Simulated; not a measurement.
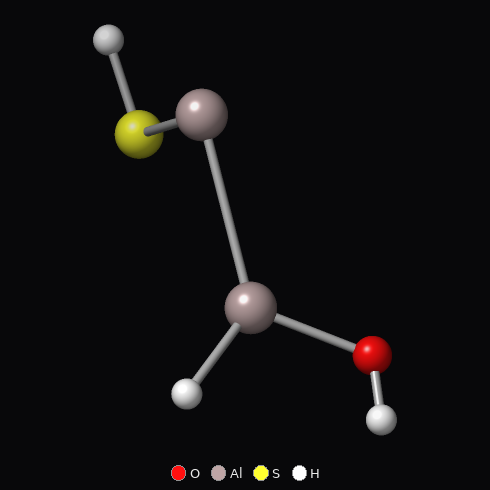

The species has charge −1 and is a spin singlet. The geometry was computed by an optimisation with PBE0-D4/def2-TZVPD. No frequency run is at hand to confirm it as a minimum. Level of theory: RKS PBE-D4/def2-TZVPPD.

Question: What is the dispersion correction?

Answer: −17.0 kJ/mol.

The PBE-D4/def2-TZVPPD run behind this (7 atoms in its input) took 3 s (wall time) on 2 threads of Intel Xeon 6975P-C. The host was shared, and the program was a development build.
